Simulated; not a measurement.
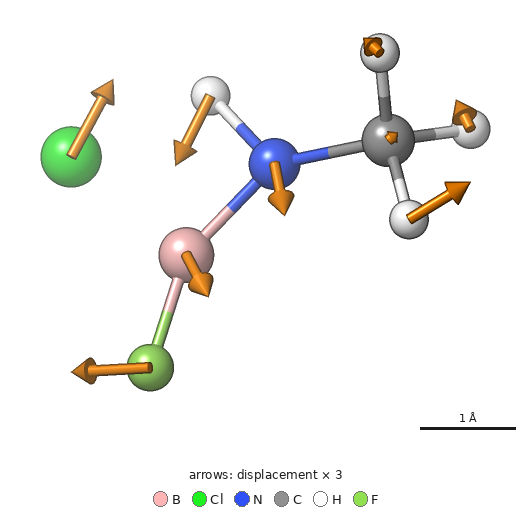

A saddle-point search of CH₄BClFN (coarse preliminary run). The starting structure is drawn; orange arrows show the displacements, 3 times their true length. The two geometries are superimposed by the best rigid fit.

The picture is a ball-and-stick view, seen at a tilt.

The reaction that was planned forms Cl2–H5 and breaks B1–Cl2, N3–H5 (atoms numbered from 1 in input order).

Method: RKS PBE0-D4/def2-SVP.

Input file:
```yaml
crystal:
  periodic: [false, false, false]
  atoms:
    - {symbol: B, position_ang: [-0.929374, -0.744197, 0.615305]}
    - {symbol: Cl, position_ang: [-0.552925, -2.782748, -0.020567]}
    - {symbol: N, position_ang: [0.061302, -0.162676, -0.081720]}
    - {symbol: C, position_ang: [0.623248, 1.131212, -0.307442]}
    - {symbol: H, position_ang: [0.378262, -1.378753, -0.530830]}
    - {symbol: F, position_ang: [-1.916317, -0.536145, 1.436285]}
    - {symbol: H, position_ang: [1.664706, 1.182971, 0.050334]}
    - {symbol: H, position_ang: [0.046844, 1.908061, 0.219210]}
    - {symbol: H, position_ang: [0.624254, 1.382175, -1.380576]}
basis:
  gaussian: {orbitals: def2-SVP}
hamiltonian: {xc: pbe0, dispersion: d4}
saddle:
  f_tol: 0.04
  max_steps: 70
  order_check: false
  mode_guess:
    - [-0.1736, 0.9401, 0.2933]
    - [0.7026, -0.1426, -0.5831]
    - [-0.2375, 0.9112, 0.3365]
    - [0.0000, 0.0000, 0.0000]
    - [-0.2915, -1.7088, -0.0467]
    - [0.0000, 0.0000, 0.0000]
    - [0.0000, 0.0000, 0.0000]
    - [0.0000, 0.0000, 0.0000]
    - [0.0000, 0.0000, 0.0000]
```

What happened in the run?

Answer. The largest moves after the best rigid fit, 0.32 Å, are those of Cl2 and F6. By element the largest moves are F 0.32 Å, Cl 0.32 Å, H 0.28 Å, B 0.23 Å, N 0.23 Å, C 0.05 Å. Near-neighbour distances that change, for instance: B1–Cl2 2.168 → 2.511 Å, Cl2–H5 1.760 → 1.455 Å, N3–H5 1.335 → 1.458 Å, B1–N3 1.344 → 1.286 Å. New bonds form: Cl2–H5 (1.76 → 1.45 Å). Bond angles that change, for instance: N3–B1–F6 144.9° → 168.0°, B1–N3–C4 139.8° → 148.5°. The search converged after 18 steps with a largest force component of 0.0032 eV/Å and a curvature of −8.00 eV/Å² along the mode that it followed.

Timing: the run behind this (9 atoms in its input) took 65 s (wall time) on 4 threads (processor not recorded). The program was a development build.
